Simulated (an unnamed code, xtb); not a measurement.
**A ladder of methods for C5H10O2 (valeric acid)**

C5H10O2 has 17 atoms, charge 0, and is taken as a singlet. As SMILES, `CCCCC(=O)O`. Geometry: relaxed at PBE0-D4/def2-TZVP. This is one conformer, not always the lowest.

Each level gives the atomisation enthalpy at 298 K (kJ/mol). The values are calculated. The thermal term (zero-point and 298 K enthalpy, harmonic and unscaled) is that of GFN1-xTB; the spin-orbit lowering of the free atoms at 298 K, 0.9 kJ/mol by their spectra, is taken off.

Measured value to compare with: CRC Handbook of Chemistry and Physics gives the atomisation enthalpy at 298 K of the gas as 6755 kJ/mol.

```tsv
level	kind	program	value (kJ/mol)	computed − measured	CPU time (all runs)
BLYP/6-31G* (spherical functions)	GGA	unnamed code	6706	-49	15 s
PBE/6-31G* (spherical functions)	GGA	unnamed code	6939	+184	15 s
revPBE/6-31G* (spherical functions)	GGA	unnamed code	6682	-73	15 s
r2SCAN/6-31G* (spherical functions)	meta-GGA	unnamed code	6768	+13	29 s
B3LYP/6-31G* (spherical functions)	global hybrid	unnamed code	6715	-40	16 s
BHLYP/6-31G* (spherical functions)	global hybrid	unnamed code	6498	-257	15 s
MP2/6-31G* (spherical functions)	perturbation theory	unnamed code	6283	-472	8.9 s
CCSD/6-31G* (spherical functions)	coupled cluster or CI	unnamed code	6107	-648	79 s
```

Nearest: r2SCAN/6-31G* (spherical functions) (+13 kJ/mol); farthest: CCSD/6-31G* (spherical functions) (-648 kJ/mol). Computed less measured by kind, in kJ/mol (of the ab initio rows, those in 6-31G*): GGA -73 to +184; meta-GGA +13; global hybrid -257 to -40; perturbation theory -472; coupled cluster or CI -648. In a finite basis correlated wave-function methods underbind, so their errors here aren't those of the basis-set limit. Times are those of the runs behind each value, whatever else they computed, on shared processors: orders of magnitude only.

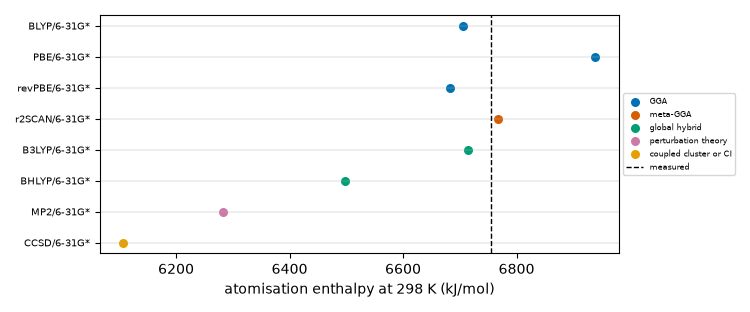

The values of the table, level by level.

Hardware used for the timed runs behind this: one thread of Arm Neoverse V2. The hosts were shared, and the unnamed code was a development build.
